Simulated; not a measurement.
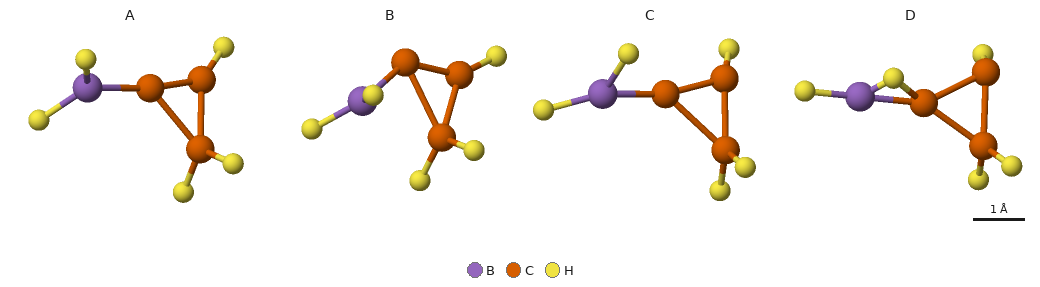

4 geometries from one relaxation of C₃H₅B, in shuffled order. Style: ball-and-stick. Shown at a tilt.

It is one of the separated reactants of a reaction.

All numbers below come from an electronic-structure code, RKS PBE-D4/def2-SVP. Set-up: force threshold 0.03 eV/Å; at most 250 steps.

Question: Put them in the order of the run, from the start to the converged end.

Answer: D, C, A, B. They are steps 0, 5, 15, 28, at +196.6 kcal/mol, +25.6 kcal/mol, +3.75 kcal/mol relative to the last. Over 26 accepted moves (28 points after the start) the energy falls by 196.6 kcal/mol. The largest force component goes from 23 to 0.021 eV/Å. The line search rejected the trial steps at points 9, 23 of the run. The largest move after the best rigid fit is that of an H atom, 1.14 Å. By element the largest moves are H 1.14 Å, C 0.88 Å, B 0.47 Å. Some distances before and after: C–H 1.060 → 2.343 Å, B–C 2.750 → 1.945 Å, B–H 0.798 → 1.217 Å, C–C 1.492 → 1.306 Å. Bonds break: C–H (1.06 → 2.34 Å). Among the angles between lasting bonds that change: B–C–C 150.3° → 76.0°, C–B–H 51.5° → 119.1°, C–B–H 180.0° → 119.2°.

The run behind this (9 atoms in its input) needed 30 s of wall time on 2 threads of Arm Neoverse V2. Launch command: `dft run in.yaml --threads 2 --pin off --events-out ev --progress --plain --max-ram 4352MiB`. The host was shared, so the time is rough. The program was a development build.
